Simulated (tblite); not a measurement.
**Molecular dynamics of C2H11NSi2 (part 1 of 3)**

System: C2H11NSi2, SMILES CCN[SiH2][SiH3].
Method: GFN2-xTB Langevin dynamics, gas phase (tblite 0.8.0).

It belongs to a series of runs on one base structure; here: H on N replaced by C2H5.

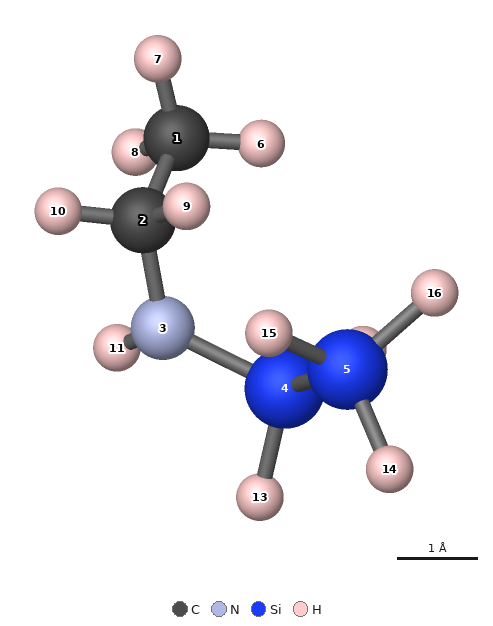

Figure 1. The input geometry (ball-and-stick view, seen at a tilt; atoms are numbered from 1 in the order of the input).

The input:
```
{"job": {"kind": "md", "xc": "GFN2-xTB", "basis": "xTB", "temperature": 300, "steps": 2000, "every": 50}, "charge": 0, "multiplicity": 1}
C     -2.209238     0.228340    -0.363707
C     -1.154482     0.223611     0.741915
N     -0.272365    -0.916761     0.690558
Si     1.077293    -1.036571    -0.375588
Si     2.380901     0.845392    -0.115447
H     -1.727398     0.266258    -1.337769
H     -2.863084     1.090385    -0.259760
H     -2.813494    -0.675466    -0.311703
H     -0.541023     1.124792     0.659881
H     -1.652449     0.240113     1.719123
H     -0.776409    -1.770856     0.881672
H      0.708783    -1.243998    -1.796491
H      1.690133    -2.299595     0.053919
H      3.802676     0.507517    -0.001987
H      2.065193     1.662690     1.061883
H      2.277364     1.763094    -1.257909
```

The first line tells a small driver script what to run in tblite; the rest is the geometry in Å.

Hardware: 1 CPU thread, shared host.

Run as:
```bash
OMP_NUM_THREADS=1 python <driver script> task.json out
```

Output:
```
t/fs     T/K      E/eV
    0.0   244.0   -442.98534
   25.0   140.9   -442.76711
   50.0   204.9   -442.66429
   75.0   208.9   -442.68351
  100.0   260.8   -442.66447
  125.0   242.6   -442.61761
  150.0   223.1   -442.57726
  175.0   216.2   -442.54207
  200.0   256.5   -442.59622
  225.0   236.1   -442.59739
  250.0   280.6   -442.61919
  275.0   299.4   -442.47024
  300.0   321.4   -442.35203
  325.0   340.3   -442.40022
  350.0   408.6   -442.61499
  375.0   329.8   -442.56700
  400.0   270.0   -442.61118
  425.0   228.7   -442.34684
  450.0   231.6   -442.52566
  475.0   260.6   -442.69466
  500.0   247.9   -442.58674
  525.0   252.1   -442.51817
  550.0   300.8   -442.52529
  575.0   311.8   -442.47984
  600.0   305.5   -442.46194
  625.0   288.7   -442.59625
  650.0   209.6   -442.66986
  675.0   216.2   -442.57496
  700.0   244.1   -442.44230
  725.0   267.1   -442.64493
  750.0   187.2   -442.50634
  775.0   234.7   -442.48508
  800.0   255.5   -442.49735
  825.0   198.2   -442.47895
  850.0   185.5   -442.43702
  875.0   286.2   -442.54471
  900.0   311.7   -442.44519
  925.0   341.6   -442.45720
  950.0   343.6   -442.47343
  975.0   314.9   -442.56955
 1000.0   239.6   -442.52241
```

Trajectory as extended XYZ (Å, eV, eV/Å), 41 frames, from step=0 to step=40:
```
16
Properties=species:S:1:pos:R:3:forces:R:3 step=0 time_fs=0.0 energy=-442.98534 temperature=244.0
C    -2.2092    0.2283   -0.3637    0.0049  -0.0014   0.0053
C    -1.1545    0.2236    0.7419    0.0039  -0.0016   0.0069
N    -0.2724   -0.9168    0.6906    0.0019   0.0005  -0.0052
Si    1.0773   -1.0366   -0.3756    0.0009   0.0066  -0.0001
Si    2.3809    0.8454   -0.1154   -0.0020  -0.0027  -0.0022
H    -1.7274    0.2663   -1.3378   -0.0029  -0.0084   0.0002
H    -2.8631    1.0904   -0.2598   -0.0017   0.0045  -0.0043
H    -2.8135   -0.6755   -0.3117   -0.0045   0.0007  -0.0036
H    -0.5410    1.1248    0.6599   -0.0029  -0.0009   0.0023
H    -1.6524    0.2401    1.7191   -0.0018   0.0039  -0.0044
H    -0.7764   -1.7709    0.8817   -0.0010   0.0022  -0.0022
H     0.7088   -1.2440   -1.7965    0.0041  -0.0010   0.0042
H     1.6901   -2.2996    0.0539    0.0002   0.0014   0.0017
H     3.8027    0.5075   -0.0020    0.0018  -0.0009  -0.0050
H     2.0652    1.6627    1.0619    0.0044  -0.0058   0.0050
H     2.2774    1.7631   -1.2579   -0.0052   0.0027   0.0012
16
Properties=species:S:1:pos:R:3:forces:R:3 step=1 time_fs=25.0 energy=-442.76711 temperature=140.9
C    -2.2103    0.0929   -0.3586   -1.6631   0.7416   0.1074
C    -1.1646    0.2723    0.7065    0.3704  -0.8295  -0.1431
N    -0.3074   -0.9008    0.7036    0.4572  -0.5807   0.0079
Si    1.0375   -1.0496   -0.3972   -0.2545  -0.1250  -0.1374
Si    2.4386    0.7800   -0.0970   -0.0288  -0.1424  -0.2045
H    -1.7971    0.0164   -1.3422    0.2585  -0.0095  -0.4465
H    -2.8986    0.9570   -0.3115    0.2374  -0.2481  -0.2830
H    -2.8466   -0.7885   -0.1703    0.4481   0.1867  -0.0023
H    -0.5284    1.1549    0.5246   -0.3951  -0.2760   0.2121
H    -1.7052    0.3231    1.6553    0.3534   0.2661   0.2570
H    -0.8612   -1.7626    0.8115    0.3308   0.6845   0.0336
H     0.5581   -0.9948   -1.8410    0.2511  -0.1692   0.4449
H     1.5242   -2.4360   -0.1290   -0.1331   0.4577  -0.0964
H     3.9112    0.7147   -0.1679   -0.2162  -0.2133  -0.1349
H     2.2264    1.4271    1.1776   -0.1160   0.1962   0.4442
H     2.0238    1.7839   -1.0876    0.0999   0.0610  -0.0591
16
Properties=species:S:1:pos:R:3:forces:R:3 step=2 time_fs=50.0 energy=-442.66429 temperature=204.9
C    -2.3604    0.1028   -0.3496    0.6602   0.4340  -0.0815
C    -1.2303    0.2269    0.7178    0.2118  -0.6681  -1.1648
N    -0.3086   -0.9040    0.7505   -0.4873  -0.6008   0.5468
Si    0.9778   -1.0763   -0.3779    0.1918   0.6439   0.3016
Si    2.4063    0.7370   -0.0645   -0.6031   0.2783   0.4627
H    -1.9602   -0.0092   -1.3609    0.1139   0.2345   0.2515
H    -2.9609    0.9907   -0.2741   -0.0460   0.6699  -0.2363
H    -3.0743   -0.6778   -0.2341   -0.1163  -1.0321   0.5813
H    -0.5951    1.1039    0.3841   -0.8030  -0.6799   0.8388
H    -1.7230    0.3189    1.6896    0.3661   0.3875  -0.0235
H    -0.6285   -1.7677    1.2368   -0.0149   1.2232  -0.6161
H     0.5351   -1.0838   -1.7600   -0.1953  -0.0523  -0.5095
H     1.4539   -2.4150   -0.1327    0.2271  -0.4160   0.1576
H     3.7903    0.4356   -0.3958    0.1856   0.0077   0.0481
H     2.3287    1.3009    1.3521    0.1414  -0.2692  -0.8299
H     1.9912    1.8335   -0.9861    0.1680  -0.1605   0.2732
16
Properties=species:S:1:pos:R:3:forces:R:3 step=3 time_fs=75.0 energy=-442.68351 temperature=208.9
C    -2.4743    0.1651   -0.2982    0.4129   0.0526  -0.3177
C    -1.3360    0.2532    0.7636   -0.2086  -1.3077  -0.5486
N    -0.3853   -0.8776    0.7103    0.3074   1.9797  -0.5862
Si    0.9522   -1.1309   -0.3431    0.4241   0.1156  -0.3094
Si    2.3390    0.7055   -0.0512    0.2723  -0.4115  -0.8410
H    -2.0078   -0.1338   -1.2486   -0.2720   0.3540   0.1662
H    -3.0785    1.0812   -0.4249    0.7893  -0.1605   0.1167
H    -3.2161   -0.5893   -0.0642    0.1577  -0.3654   0.3043
H    -0.7296    1.1407    0.6262   -0.1336   0.2324   0.0364
H    -1.8153    0.2126    1.7394    0.1569   0.3165   0.2536
H    -0.7577   -1.7431    0.9265   -1.3838  -1.5968   0.7433
H     0.5993   -1.5207   -1.7536    0.0580   0.2195   0.3156
H     1.5886   -2.3876    0.1712   -0.2678   0.3742  -0.0552
H     3.6849    0.2861   -0.5253   -0.2390   0.1385   0.0472
H     2.5468    1.0323    1.3344   -0.0210   0.2467   0.5022
H     2.0490    1.9496   -0.7980   -0.0529  -0.1876   0.1727
16
Properties=species:S:1:pos:R:3:forces:R:3 step=4 time_fs=100.0 energy=-442.66447 temperature=260.8
C    -2.4725    0.2479   -0.2262   -1.6334   0.1772  -0.7306
C    -1.3158    0.2441    0.7124   -1.2429  -0.7022   1.7512
N    -0.5573   -0.9511    0.6598    0.3136  -2.2738  -0.6438
Si    0.8966   -1.1306   -0.2646    0.1155  -0.2281  -0.0611
Si    2.2697    0.7028    0.0163   -0.3772   0.5503   0.0264
H    -2.0756   -0.0584   -1.1645    0.0610  -0.4750  -1.0161
H    -2.9205    1.2320   -0.4156    0.1934  -0.0855   0.4263
H    -3.3248   -0.4328    0.0508    1.0190   0.4882  -0.0529
H    -0.6551    1.0517    0.5761    0.7021   1.1034  -0.3555
H    -1.7230    0.3054    1.7339    0.0356   0.2667   0.2247
H    -1.1367   -1.8414    0.6486    0.6623   1.6075   0.2151
H     0.7424   -1.4685   -1.7116   -0.0961   0.1213   0.1545
H     1.4036   -2.3759    0.3310    0.0642  -0.0020  -0.0261
H     3.6520    0.6289   -0.4691   -0.1269  -0.0947  -0.0855
H     2.3945    1.0046    1.4471    0.0287   0.0389   0.0181
H     1.6750    1.9613   -0.5710    0.2812  -0.4923   0.1552
16
Properties=species:S:1:pos:R:3:forces:R:3 step=5 time_fs=125.0 energy=-442.61761 temperature=242.6
C    -2.4948    0.3240   -0.2548   -0.2192   1.1417  -0.2088
C    -1.3171    0.2314    0.6591    0.5587   0.9790   1.4217
N    -0.6746   -1.0377    0.6901    3.3487   1.3476  -1.2000
Si    0.8691   -1.2055   -0.1870   -1.0418   0.1270   0.8939
Si    2.2007    0.6776    0.1463   -0.1878  -0.5974   0.6486
H    -2.1360    0.2413   -1.2560   -0.0141  -0.5824  -0.8336
H    -2.9032    1.3500   -0.2131   -0.2293  -0.5783   0.2874
H    -3.2213   -0.4347    0.0119   -0.1795   0.1289  -0.2384
H    -0.5587    1.0211    0.4650   -0.3964  -0.4591  -0.3142
H    -1.6417    0.4762    1.6813   -0.2745  -0.1031   0.2514
H    -1.2737   -1.7754    0.8319   -1.3692  -1.7518   0.2845
H     0.6152   -1.2893   -1.6292   -0.0104  -0.1693  -0.2246
H     1.4283   -2.4868    0.2754   -0.1405   0.0939  -0.0517
H     3.4210    0.4077   -0.6107    0.1970   0.1624   0.1335
H     2.4492    1.1050    1.5625    0.0678  -0.2456  -0.5616
H     1.5651    1.8272   -0.4463   -0.1095   0.5063  -0.2882
16
Properties=species:S:1:pos:R:3:forces:R:3 step=6 time_fs=150.0 energy=-442.57726 temperature=223.1
C    -2.4776    0.3585   -0.4212    2.7698   1.7971   0.5448
C    -1.3696    0.2517    0.6997   -0.5511   1.1602   0.8493
N    -0.6226   -0.9542    0.7761   -1.3636  -1.8825   0.0988
Si    0.8119   -1.3092   -0.0745    0.2970   0.2905  -1.0143
Si    2.0967    0.5751    0.2262    0.4497   0.0502  -1.2737
H    -1.9667    0.3561   -1.3887   -0.2487  -0.4903   0.1046
H    -2.9263    1.3491   -0.3527   -0.2134  -0.1694   0.2081
H    -3.1715   -0.3987   -0.2833   -1.1329  -1.2309  -0.0488
H    -0.6328    1.0859    0.6997   -0.3583  -0.3350  -0.7898
H    -1.8243    0.4285    1.7057   -0.3898  -0.3535  -0.4694
H    -1.2438   -1.8050    0.9044    0.7675   1.4505  -0.1056
H     0.6495   -1.4943   -1.5743    0.0247  -0.0310   0.4556
H     1.1205   -2.6331    0.4419    0.2022  -0.1235   0.1099
H     3.4933    0.4723   -0.2743   -0.3120  -0.1246  -0.1507
H     2.3925    0.9370    1.5564   -0.0230   0.3500   1.3073
H     1.5730    1.8075   -0.4392    0.0820  -0.3577   0.1739
16
Properties=species:S:1:pos:R:3:forces:R:3 step=7 time_fs=175.0 energy=-442.54207 temperature=216.2
C    -2.3127    0.3304   -0.5110    0.7322  -0.2473   1.9361
C    -1.4524    0.3459    0.8132   -0.7465  -1.5471  -0.3313
N    -0.6775   -0.9218    0.8295    1.1413   1.8211  -0.1806
Si    0.7704   -1.3835   -0.0212   -0.0334   0.9897   0.7036
Si    2.0859    0.5019    0.2661   -0.2565   0.0462   0.0244
H    -1.6244    0.2940   -1.3127    0.6562  -0.7536  -0.8586
H    -2.7760    1.2622   -0.6567   -1.1612   1.0362   0.2086
H    -3.0148   -0.5131   -0.4649    0.3321   0.4697  -0.2737
H    -0.8070    1.2142    0.8894    0.2704  -0.0947  -0.3510
H    -2.1070    0.3753    1.7318    0.4215  -0.1807  -0.8656
H    -1.2339   -1.6815    1.0665   -1.2704  -1.2416   0.4756
H     0.5703   -1.8824   -1.3685   -0.1447  -0.0795  -0.4493
H     1.3537   -2.5173    0.6935   -0.1474  -0.1899   0.1560
H     3.4896    0.3374   -0.1608   -0.1571   0.0156   0.2821
H     1.9449    0.9675    1.6972    0.2804  -0.0740  -0.7319
H     1.5952    1.5586   -0.6485    0.0832   0.0297   0.2555
16
Properties=species:S:1:pos:R:3:forces:R:3 step=8 time_fs=200.0 energy=-442.59622 temperature=256.5
C    -2.2123    0.3199   -0.5663   -1.8775  -0.1898   0.1904
C    -1.5013    0.2015    0.7652    0.1828  -0.3453   0.5276
N    -0.7118   -1.0275    0.9359   -2.3511  -0.2516   0.1893
Si    0.7153   -1.4075    0.0772    0.0766   0.1450  -0.3816
Si    2.0307    0.5063    0.2810    0.3485  -0.9582   0.4990
H    -1.5617    0.4760   -1.4221    0.0700  -0.5006   0.1473
H    -2.8595    1.2302   -0.5132    0.2776  -0.7359  -0.1074
H    -2.8942   -0.5921   -0.6595    0.9237   1.2068  -0.3719
H    -0.8456    1.0554    0.8444    0.5403   0.2214   0.2201
H    -2.2514    0.3051    1.5976    0.5663  -0.3579  -0.5865
H    -1.3933   -1.8289    0.9432    0.9010   1.0040   0.1805
H     0.3422   -1.8797   -1.3363    0.4675   0.1828   0.6169
H     1.1496   -2.5537    0.9055    0.0943   0.0393  -0.3303
H     3.3435   -0.0505   -0.0475    0.2520   0.1492  -0.1283
H     2.2897    1.2196    1.5480   -0.2501  -0.2077  -0.0207
H     1.7345    1.5700   -0.6199   -0.2220   0.5987  -0.6445
16
Properties=species:S:1:pos:R:3:forces:R:3 step=9 time_fs=225.0 energy=-442.59739 temperature=236.1
C    -2.1526    0.3006   -0.5804    0.2533   0.4029  -0.6168
C    -1.5047    0.0986    0.8007    0.4552   1.4773   0.1458
N    -0.8135   -1.1501    1.0081   -1.2507   0.1493   0.2042
Si    0.6333   -1.3695    0.1583    1.5425  -0.7103   0.1551
Si    1.9902    0.4936    0.2882    0.5573  -0.1383  -1.1003
H    -1.3394    0.5370   -1.3441   -1.2244  -0.1114   0.9116
H    -2.9742    1.0806   -0.5775    1.2465  -0.7226   0.0127
H    -2.6109   -0.6344   -0.8805   -0.1268  -0.1392  -0.1414
H    -0.7019    0.9008    0.8930   -0.8802  -0.6450   0.1339
H    -2.2585    0.3066    1.5834    0.2938  -0.3737  -0.1469
H    -1.4407   -1.9439    1.1530    0.2566   0.4166  -0.1170
H     0.6343   -1.6708   -1.2494   -0.3533  -0.0954  -0.8867
H     1.1497   -2.6886    0.6412   -0.1572   0.4275   0.1796
H     3.4047    0.1950   -0.1207   -0.5206  -0.0616   0.0596
H     2.2039    1.0870    1.5638   -0.0858   0.4361   0.8197
H     1.6191    1.5763   -0.6836   -0.0062  -0.3121   0.3869
16
Properties=species:S:1:pos:R:3:forces:R:3 step=10 time_fs=250.0 energy=-442.61919 temperature=280.6
C    -2.1160    0.3092   -0.5599    0.3882  -1.1668   0.2341
C    -1.6800    0.1001    0.9011    2.1927   1.0682  -1.3293
N    -0.9295   -1.1237    0.9749    0.0540   0.4376   0.8139
Si    0.5531   -1.3615    0.1790    0.3315  -0.2374  -0.9867
Si    1.9313    0.4826    0.3408   -1.1026   0.0320   0.7846
H    -1.2062    0.3960   -1.1744   -0.6429   0.5053   0.1426
H    -2.8481    1.0871   -0.6568    0.0483   0.4181  -0.2733
H    -2.5654   -0.6557   -0.8492   -0.1168   0.4353  -0.1160
H    -0.9640    0.9367    1.2119   -1.0351  -0.7960  -0.2078
H    -2.5202    0.0472    1.5198   -1.1507   0.1083   1.1139
H    -1.5423   -1.8905    1.1078   -0.3250  -0.7457   0.0771
H     0.2085   -1.6985   -1.2822    0.4241  -0.0049   0.5854
H     1.1367   -2.5390    0.8289   -0.1058  -0.0960  -0.0824
H     3.2458    0.1252   -0.0800    0.6980   0.0434  -0.4320
H     2.0865    0.9102    1.7490    0.0238  -0.0175  -0.1529
H     1.2840    1.6434   -0.2870    0.3182   0.0161  -0.1712
16
Properties=species:S:1:pos:R:3:forces:R:3 step=11 time_fs=275.0 energy=-442.47024 temperature=299.4
C    -2.1809    0.4019   -0.5157   -1.1925  -1.2611   1.7222
C    -1.7903    0.0058    0.9222    0.5034  -0.1925   0.0159
N    -0.9243   -1.1680    1.1382   -0.7871   0.3895  -1.2352
Si    0.5276   -1.3594    0.1500   -0.5469  -0.6262   0.7793
Si    1.8761    0.4588    0.4477    1.3024   0.4337   0.2844
H    -1.3527    0.4782   -1.1207    1.7400   0.7075  -1.2056
H    -2.7503    1.2865   -0.3532   -0.2279   0.8131  -0.5581
H    -2.8171   -0.3475   -0.9657   -0.3083  -0.2762  -0.0157
H    -1.2970    0.8860    1.3533    0.0694  -0.1978   0.1287
H    -2.7202   -0.1804    1.4479   -0.1395   0.1035   0.3868
H    -1.5721   -1.9647    1.1241    0.7545   0.1469   0.0585
H     0.3048   -1.8292   -1.2532    0.0422   0.1739   0.2975
H     1.0612   -2.4972    0.9478    0.0410   0.0721  -0.3750
H     3.2222    0.3326   -0.2625   -0.5486  -0.3611   0.5338
H     2.1513    0.6926    1.9364   -0.1450  -0.0939  -0.9455
H     1.6345    1.7690   -0.1556   -0.5572   0.1684   0.1279
16
Properties=species:S:1:pos:R:3:forces:R:3 step=12 time_fs=300.0 energy=-442.35203 temperature=321.4
C    -2.3268    0.4056   -0.3740    0.1221   0.3366   1.3614
C    -1.8586   -0.0425    1.0270   -2.3586  -1.0575   0.1620
N    -1.0024   -1.1763    1.0234   -0.0205  -0.9721   0.5705
Si    0.4689   -1.3139    0.1827    0.6368  -0.3021  -1.4591
Si    1.9074    0.4459    0.5601   -0.3065  -0.4608  -1.2850
H    -1.5363    0.2165   -1.0490    0.7811   0.4060  -0.7179
H    -2.5553    1.4386   -0.1799   -0.0864   0.5213  -0.8246
H    -3.1889   -0.0864   -0.7687   -0.5681  -0.4603   0.1615
H    -1.3578    0.7680    1.5254    0.1043   0.4958   0.2364
H    -2.8309   -0.3408    1.5959    1.5366   0.7078  -0.4299
H    -1.4757   -2.0003    1.3538    0.1597  -0.1724  -0.1724
H     0.2288   -1.3543   -1.3379    0.0054   0.0821   0.5462
H     1.1095   -2.6621    0.2617   -0.4226   0.3343   0.4533
H     3.1595   -0.0783   -0.0784   -0.3120   0.5606   0.2687
H     2.1183    0.6934    1.9401    0.3083   0.3202   0.9348
H     1.3691    1.6931   -0.0689    0.4204  -0.3397   0.1940
```

Cost: the tblite run behind this (16 atoms in its input) took 36 s on one thread of Intel Xeon at 2.5 GHz, with a peak memory of 0.18 GiB. The machine was shared with other jobs, which can slow a run.
